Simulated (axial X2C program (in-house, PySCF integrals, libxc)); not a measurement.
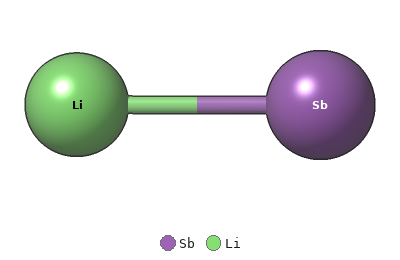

**Figure 1.** The molecule at the reference distance of 2.566 Å.

SbLi⁻: relativistic diatomic calculation

- system: SbLi⁻, single determinant with M_S = 3/2 and |Λ| = 0 (not the lowest found).
- method: PBE0, spin-free X2C-1e, Sb dyall-acv3z, Li dyall-av3z (cores contracted) (axial X2C program (in-house, PySCF integrals, libxc))

### The input
```
{"zs": [51, 3], "q": -1, "bas": ["dyall-acv3z", "dyall-av3z"], "levels": ["PBE0", "HF", "TPSSh"], "cc": true, "r0": 2.73, "thr": -1.0, "nmax": 90, "npts": 10, "nst": 2, "ntry": 6}
```

The line is the task of a batch: nuclear charges, charge, bases, the levels to run, a first guess of the distance and further settings. This report covers PBE0 without spin-orbit coupling. The log is that of the reference distance 2.566 Å.

The run was one of a batch that the task file lists, launched with:
```bash
python <driver script> task.json out
```

### Log
```
spin-free X2C-1e  PBE0
basis functions 191  fitting functions 915  grid points 5082
iter        total energy     max residual
   1      -6486.537204058     5.39e+00
   2      -6487.313068341     4.02e+00
   3      -6487.653018113     3.12e+00
   4      -6487.970182165     7.79e-01
   5      -6487.996144130     4.28e-01
   6      -6488.012062371     1.21e-01
   7      -6488.014520849     9.12e-02
   8      -6488.015920200     2.97e-02
   9      -6488.016436574     1.16e-02
  10      -6488.016655603     5.98e-03
  11      -6488.016820215     4.67e-03
  12      -6488.016885793     7.12e-03
  13      -6488.016932228     4.05e-03
  14      -6488.016964793     2.60e-03
  15      -6488.016977615     4.63e-03
  16      -6488.016985569     1.10e-03
  17      -6488.016988481     8.82e-04
  18      -6488.016989834     1.12e-03
  19      -6488.016990636     4.02e-04
  20      -6488.016991056     4.53e-04
  21      -6488.016991311     1.70e-04
  22      -6488.016991455     2.47e-04
  23      -6488.016991514     8.25e-05
  24      -6488.016991541     1.32e-04
  25      -6488.016991551     3.89e-05
  26      -6488.016991554     1.65e-05
converged
one-electron -8983.27948190  Coulomb 2637.51603540  exact exchange -42.82120478  xc functional -130.98499548  nuclear repulsion 31.55265521
```

### The points of the curve

| R (Å) | E (hartree) | dipole (D; origin at the first atom, positive when the second is positive) | highest filled (eV) | lowest empty (eV) |
| --- | --- | --- | --- | --- |
| 2.232 | −6487.997493 | −11.17 | 0.52 | 0.89 |
| 2.335 | −6488.006758 | −11.22 | 0.51 | 0.96 |
| 2.412 | −6488.011529 | −11.22 | 0.49 | 1.02 |
| 2.489 | −6488.014836 | −11.19 | 0.48 | 1.07 |
| 2.566 | −6488.016992 | −11.14 | 0.46 | 1.11 |
| 2.656 | −6488.018364 | −11.06 | 0.44 | 1.17 |
| 2.746 | −6488.018779 | −10.97 | 0.42 | 1.22 |
| 2.861 | −6488.018319 | −10.81 | 0.39 | 1.28 |
| 3.002 | −6488.016692 | −10.60 | 0.35 | 1.35 |

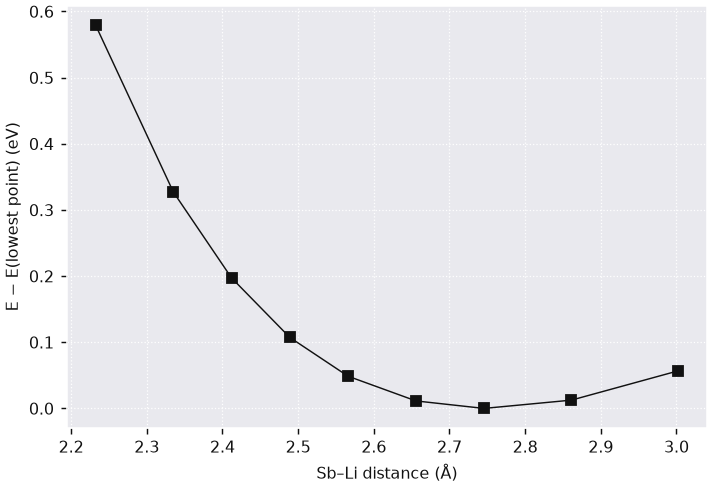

**Figure 2.** Energy at 9 bond lengths, for one set of occupations held fixed; the line joins the points. A polynomial of degree 6 through 8 points gives rₑ = 2.750 Å, ωₑ = 307.2 cm⁻¹, ωₑxₑ = 2.8 cm⁻¹ and Bₑ = 0.3362 cm⁻¹. The minimum lies 1.37 eV below Sb⁻ + Li, each computed as one determinant at the same level.

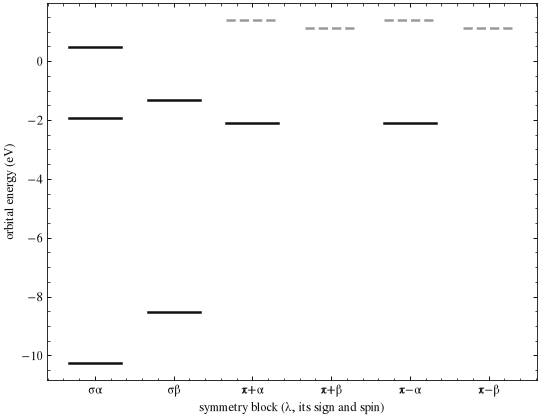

**Figure 3.** Orbital energies near the frontier at 2.57 Å, filled (solid) and empty (dashed); a label such as π−α means λ = −1 and α spin. The highest filled orbital (σα; 56 % Li s, 32 % Li p) lies at 0.46 eV, the lowest empty one (π+β; 77 % Sb p, 16 % Li p) at 1.11 eV. A filled level above zero is held only by the finite basis .

### Summary

| quantity | value |
| --- | --- |
| outcome | converged; a filled level lies above zero |
| bond length rₑ | 2.750 Å |
| ωₑ | 307.2 cm⁻¹ |
| energy at the minimum | −6488.01878 hartree |
| depth below the fragments | 1.37 eV |
| largest ⟨S²⟩ along the curve | 3.76 |
| hardware | 1 thread of Arm Neoverse V1, 24 GiB of memory available, shared host |
| wall time | 15 s |
| peak memory | 0.52 GiB |

### Notes

The highest filled level (PBE0, up to 0.52 eV) lies above zero. That is common for anions, where the functional's self-interaction leaves the outer electrons unbound; only the finite basis holds them, so such levels depend on it. Caveats: 9 of the 10 points asked for were kept.
